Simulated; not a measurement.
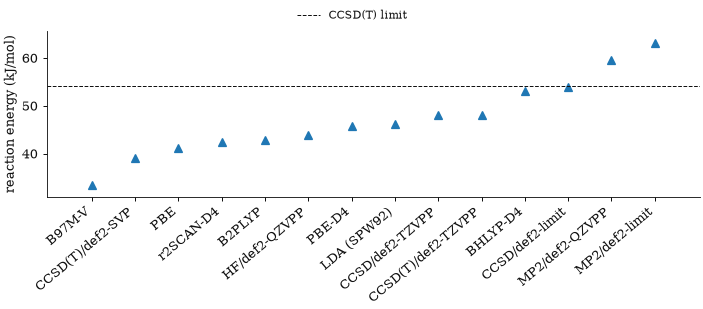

Electronic reaction energy of SnHBr₃ ([Br][SnH]([Br])[Br]) + HF (F) → SnHBr₂F ([F][SnH]([Br])[Br]) + HBr (Br) (SMILES in brackets) at several levels (functionals in def2-TZVPP unless a basis is named), isolated molecules at PBE0-D4 triple-zeta geometries, minima by their frequencies, no zero-point or thermal terms. The line is frozen-core CCSD(T) at the basis limit (MP2 extrapolated from triple and quadruple zeta, plus CCSD(T) less MP2 in a smaller set). B2PLYP holds a correlation term that converges slowly with the basis, so part of the distance to the limit is basis error. No dispersion term is added to PBE and B2PLYP. The distance of CCSD(T)/def2-SVP, CCSD/def2-TZVPP, CCSD(T)/def2-TZVPP and MP2/def2-QZVPP to the limit includes basis error. Core potentials past Kr. The limit lies 5.9 kJ/mol from CCSD(T)/def2-TZVPP, so the line itself is uncertain by a part of that.

### What do zero-point energy and temperature add?

Zero-point change −5.9 kJ/mol; at 298.15 K and 1 bar the CCSD(T) limit plus thermal terms gives an enthalpy of reaction of 46.7 and a free energy of 43.3 kJ/mol (harmonic PBE0-D4 modes, ideal gas).

### Which level comes closest to the line (CCSD(T) limit), and which misses most?

Closest CCSD/def2-limit (54.0 kJ/mol), against 54.1 kJ/mol; farthest B97M-V (33.4 kJ/mol).

Note: no scalar relativity up to krypton; outer-core shells are correlated without core-valence functions, which makes the correlated values less sure; spin-orbit coupling is left out, and with Sn it can shift these values.
